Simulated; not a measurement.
Single-point calculation of Hg$_{2}$SeO

The run: single-point calculation of Hg$_{2}$SeO (4 atoms in the cell). Method and program: DFT, PBE, plane waves, PAW, no spin polarisation.

The structure was built on a prototype by a generator; it need not be a known phase. The geometry comes from this level: PBE. It belongs to a series of runs on one base structure; here: volume +6%.

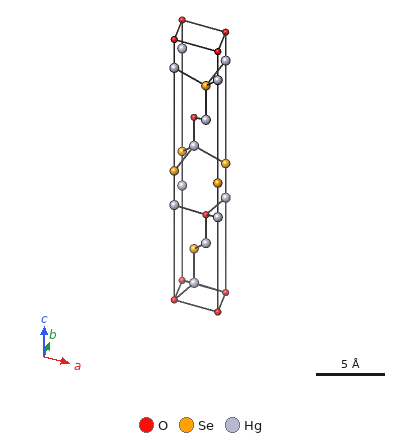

**Figure 1.** The structure as given in the input (ball-and-stick view of the cell 3 times as large as that of the calculation, set on its symmetry axes, seen at an oblique angle). Near neighbours in the crystal (not all of them lie inside the picture): O has 4 Hg at 2.27 to 2.47 Å; Se has 4 Hg at 2.71 to 2.72 Å; Hg has 3 O at 2.47 Å and 1 Se at 2.72 Å; Hg has 1 O at 2.27 Å and 3 Se at 2.71 Å.

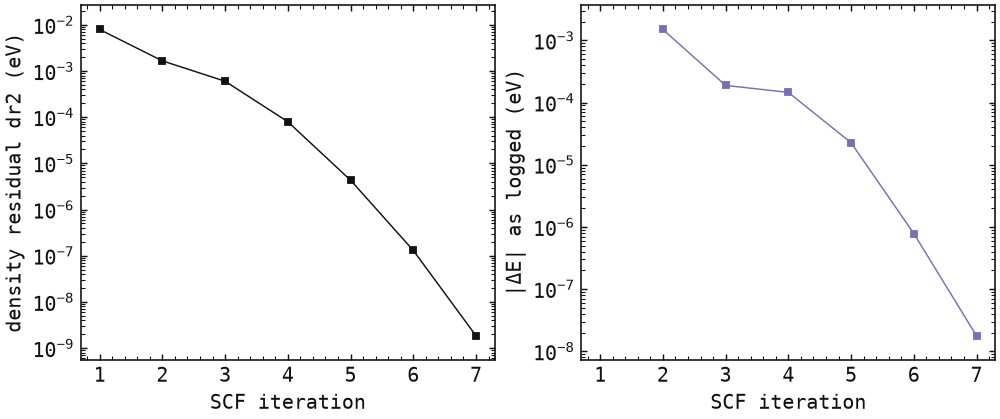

**Figure 2.** Convergence of the self-consistent field: density residual dr2 and size of the energy change against the SCF iteration. The residual falls at every step.

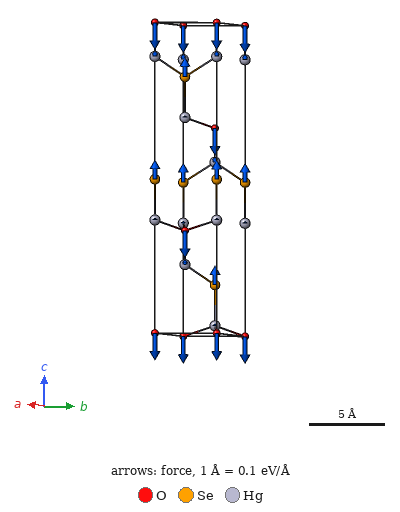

**Figure 3.** Forces on the atoms as blue arrows (ball-and-stick view of the cell 3 times as large as that of the calculation, set on its symmetry axes, seen at an oblique angle). The largest act on O1 (0.18 eV/Å); Se2 (0.13 eV/Å). Atoms are counted from 1 in the order of the input and aren't labelled in the picture. The geometry is not a stationary point of this energy.

The input and output of the run follow.

## Input file
```yaml
crystal:
  lattice:
    - [2.0637893693, 1.1915293479, 6.9224109538]
    - [-2.0637893693, 1.1915293479, 6.9224109538]
    - [0.0, -2.3830586959, 6.9224109538]
  atoms:
    - { symbol: O, position: [9.72748e-05, 9.72748e-05, 9.72748e-05] }
    - { symbol: Se, position: [0.5047093871, 0.5047093871, 0.5047093871] }
    - { symbol: Hg, position: [0.6358424594, 0.6358424594, 0.6358424594] }
    - { symbol: Hg, position: [0.1093508787, 0.1093508787, 0.1093508787] }
kpoints:
  mp_grid: { grid: [6, 6, 6] }
hamiltonian:
  xc: pbe
scf:
  occupations: { method: fermi_dirac, width: 0.02 }
  n_extra_bands: 5
output:
  forces: true
  stress: true
  eigenvalues: true
```

Run as:
```bash
dft run input.yaml --threads 2 --pin off --max-ram 2764MiB --backend cpu --events-out ev --progress --plain --runs-dir out
```

## What the program printed
```
basis.fft_grid_basis auto: the FFT boxes are laid along the combinations [[1, 0, -1], [0, 1, -1], [0, 0, 1]] of the cell's own vectors, 4.128, 4.128 and 7.321 Å long. The dense box has 30×30×50 points. Along the cell's own vectors, as sized, it would have 50×50×50, 2.78 times as many. Of the 6 symmetry operations that the crystal satisfies within crystal.symmetry.tolerance (time reversal apart; of a slab, those that keep its plane) the dense box along the cell's own vectors carries 6, and the one as laid loses 4 of those. basis.fft_grid_basis: typed keeps the cell's own vectors: state it where this run's energies or levels are differenced outside the engine with another run's, or held beside a run that keeps those vectors.
scf.n_extra_bands = 5 over 31 filled bands (N_el = 62.0): the run solves 36 bands
Engine: dft, aarch64-unknown-linux-gnu
Pseudopotentials: kind: paw
Pseudopotential: O, paw, valence charge 6, recommended cutoff 420 eV (normal), O.paw
Pseudopotential: Se, paw, valence charge 16, recommended cutoff 420 eV (normal), Se.paw
Pseudopotential: Hg, paw, valence charge 20, recommended cutoff 420 eV (normal), Hg.paw
Functional definition: PBE
  parameter kappa = 0.804
  parameter beta = 0.06672455060314922
  exchange = pbe_x(kappa = kappa, mu = beta*pi^2/3)
  correlation = pbe_c(beta = beta)
Crystal: 4 atoms, lattice volume = 102.136 Å³
Basis set: ecut = 420 eV, 1979 PW (Γ), FFT grids on a1−a3, a2−a3, a3, exchange–correlation on 60×60×100 points (8 copies of the dense FFT grid, shifted against one another)
Bands: 36, of which v1, the nominal top of the filled ones, is band 31 counted from 1 (30 counted from 0)
Symmetry: 6 space group operations
Space group: R3m (ITA 160), of the structure as read, at distance tolerance 4.7e-5 Å
k-points: 32 of 216 (time reversal used)
Non-local potential: O, projectors of the file, l = 0: 2, l = 1: 2, l = 2: 1
Non-local potential: Se, projectors of the file, l = 0: 2, l = 1: 2, l = 2: 3, l = 3: 1
Non-local potential: Hg, projectors of the file, l = 0: 3, l = 1: 2, l = 2: 2, l = 3: 1
PAW form: soft (Blöchl's): semilocal exchange-correlation on the pseudo side does not see the compensation charge
PAW one-centre angular grid: O, 110 points (default); XC on 64 Gauss nodes
PAW one-centre angular grid: Se, 590 points (default); XC on 64 Gauss nodes
PAW one-centre angular grid: Hg, 590 points (default); XC on 64 Gauss nodes
Initial density: superposition of atomic densities (neutral atoms: chi_scale 0, normalization atom), corrected by the library's trained network
Initial wavefunctions: pseudopotential atomic-orbital guess
Functional: x = pbe(κ = 0.804, μ = 0.2195149727645171), c = pbe(β = 0.06672455060314922)
SCF iter   1: F=—  HF=-33661.303754 eV  |F-HF|=—  |Δ(HF+E_count)|=         —  Δρ=2.39e-3  dr2=7.94e-3  ethr=1.77e-3  ⟨swp⟩=6.2  Hψ=4317  notcnv=0
preconditioner: auto → LDOS  [metal: Δε(μ)=0.031 eV  Ē_g=9.888 eV  σ=0.020 eV  W_gap=0.36  n_scr=28 (ndim 8)  ℏωp=22.0 eV  f_vac=0.186  D(μ)=1.64/eV (n_scr^D=2)  β→1.0]
SCF iter   2: F=—  HF=-33661.305259 eV  |F-HF|=—  |Δ(HF+E_count)|=   1.50e-3  Δρ=1.00e-3  dr2=1.66e-3  ethr=1.28e-5  ⟨swp⟩=2.0  Hψ=2120  notcnv=0  defer=24
SCF iter   3: F=—  HF=-33661.305070 eV  |F-HF|=—  |Δ(HF+E_count)|=   1.89e-4  Δρ=5.56e-4  dr2=6.01e-4  ethr=2.67e-6  ⟨swp⟩=2.0  Hψ=2096  notcnv=0  defer=24
SCF iter   4: F=—  HF=-33661.304924 eV  |F-HF|=—  |Δ(HF+E_count)|=   1.46e-4  Δρ=2.04e-4  dr2=7.97e-5  ethr=9.70e-7  ⟨swp⟩=2.0  Hψ=1604  notcnv=0  defer=24
SCF iter   5: F=—  HF=-33661.304902 eV  |F-HF|=—  |Δ(HF+E_count)|=   2.26e-5  Δρ=4.66e-5  dr2=4.32e-6  ethr=1.28e-7  ⟨swp⟩=2.0  Hψ=1511  notcnv=0  defer=24
SCF iter   6: F=—  HF=-33661.304901 eV  |F-HF|=—  |Δ(HF+E_count)|=   7.83e-7  Δρ=8.93e-6  dr2=1.30e-7  ethr=6.96e-9  ⟨swp⟩=2.1  Hψ=1648  notcnv=0  defer=24
SCF iter   7: F=-33661.304901 eV  HF=-33661.304901 eV  |F-HF|=3.06e-10  |Δ(HF+E_count)|=   1.77e-8  Δρ=1.33e-6  dr2=1.84e-9  ethr=1.61e-10  ⟨swp⟩=7.0  Hψ=4284  notcnv=0
SCF 1 converged in 7 iterations: F = -33661.304901 eV  dr2 = 1.84e-9
  greatest PAW one-centre occupation: 1.000 electrons in one spin orbital (limit 2), on the Hg atom at site 3 (counted from 0), in its partial waves of l = 0
SCF converged after 7 iterations
Free energy (F): -33661.304901 eV
Harris-Foulkes:  -33661.304901 eV  (|F-HF|=3.06e-10)
Internal energy: -33661.302621 eV  (E = F + TS)
E sigma→0 (E₀):  -33661.303761 eV
Entropy (-TS):   -0.002280 eV (-0.570 meV/atom)
Fermi energy:    7.602746 eV
--- Per-component energies (eV) ---
  E_band       = -1408.930671
  E_kinetic    = 1491.057811
  E_local      = -9385.335263  (includes V_loc(G=0)·N_el)
  E_nonlocal   = -399.119162
  E_hartree    = 4146.281744
  E_xc         = -614.150547
  E_vxc        = -710.522191  (∫ρ·V_xc dr)
  E_paw        = -21957.534139  (= ΣΔE_a)
  E_vpaw       = -697.579415  (= ΣTr[D̂ρ^β])
  E_aug_tail   = 0.003494  (compensation charges beyond the density's cutoff)
  E_ewald      = -6942.506560
  E_smearing   = -0.002280  (= −TS)
  E_closure    = -0.000000  (closes the sum)
  Σ components = -33661.304901   (vs F -33661.304901, Δ=0.00e0)
--- Forces (eV/Å), atoms counted from 1 ---
  atom   1  O      0.00000000    -0.00000000     0.18476032
  atom   2  Se    -0.00000000     0.00000000    -0.13225258
  atom   3  Hg     0.00000000     0.00000000    -0.01506642
  atom   4  Hg     0.00000000     0.00000000    -0.03743624
  max |Σ_I F_I| component: 5.09e-6 eV/Å
--- Stress (GPa, compression-positive) ---
       -2.655298       0.000000       0.000000
        0.000000      -2.655298       0.000000
        0.000000       0.000000      -3.248791
  P = ⅓ Tr σ = -2.8531 GPa (-28.531 kbar)
--- Band table (eV; the first three rows and the last of 32) ---
  k-point 0: bands = ["-106.3711", "-106.1075", "-54.8593", "-54.8593", "-54.8136", "-54.6470", "-54.5619", "-54.5619", "-39.6466", "-39.6293", "-39.6293", "-39.5784", "-39.5784", "-9.3301", "-5.1134", "1.0800", "1.1349", "1.1349", "1.4293", "1.4293", "1.8225", "1.8225", "1.9661", "2.0071", "2.0071", "2.6794", "5.5897", "6.3327", "6.3327", "6.9424", "7.6729", "7.6729", "9.8140", "13.3677", "14.7061", "14.7061"]
  k-point 1: bands = ["-106.3711", "-106.1075", "-54.8595", "-54.8593", "-54.8136", "-54.6470", "-54.5620", "-54.5619", "-39.6466", "-39.6294", "-39.6293", "-39.5784", "-39.5784", "-9.3094", "-5.0259", "1.0743", "1.1828", "1.2051", "1.4255", "1.5005", "1.7635", "1.8374", "1.9333", "2.0015", "2.0556", "2.9027", "5.1400", "6.0297", "6.1886", "6.7716", "7.4376", "7.6404", "10.4828", "13.3065", "13.8531", "14.5393"]
  k-point 2: bands = ["-106.3711", "-106.1075", "-54.8598", "-54.8594", "-54.8135", "-54.6469", "-54.5623", "-54.5620", "-39.6466", "-39.6294", "-39.6293", "-39.5784", "-39.5783", "-9.2682", "-4.8430", "1.1024", "1.2668", "1.3622", "1.4057", "1.6423", "1.7373", "1.8569", "1.9183", "2.0406", "2.2015", "3.1713", "4.4518", "5.1404", "5.8921", "6.2579", "6.9880", "8.5917", "10.5117", "12.4912", "13.0512", "14.7317"]
  k-point 31: bands = ["-106.3711", "-106.1075", "-54.8593", "-54.8593", "-54.8136", "-54.6470", "-54.5619", "-54.5619", "-39.6466", "-39.6293", "-39.6293", "-39.5784", "-39.5784", "-9.3278", "-5.1124", "1.0829", "1.1804", "1.1804", "1.3421", "1.4238", "1.4238", "1.7952", "1.7952", "1.9738", "1.9738", "3.9994", "4.7352", "6.4180", "6.4180", "7.6002", "7.6002", "7.8762", "8.9329", "12.5066", "14.7509", "14.7509"]
```

## Key numbers

```csv
quantity,value
outcome,converged
space group (tolerance 0.01 Å),R3m (160)
electrons treated,62
free energy,−33661.3049 eV
Fermi energy,7.603 eV
band gap,none (metallic)
pressure,−2.85 GPa
largest force (length of the vector),0.185 eV/Å
hardware,"2 threads of Arm Neoverse V1, 24 GiB of memory available, shared host"
wall time,4.6 s (CPU time 8.9 s)
peak memory,0.38 GiB
```

## Remarks

Spin–orbit coupling is left out, which matters for Hg.
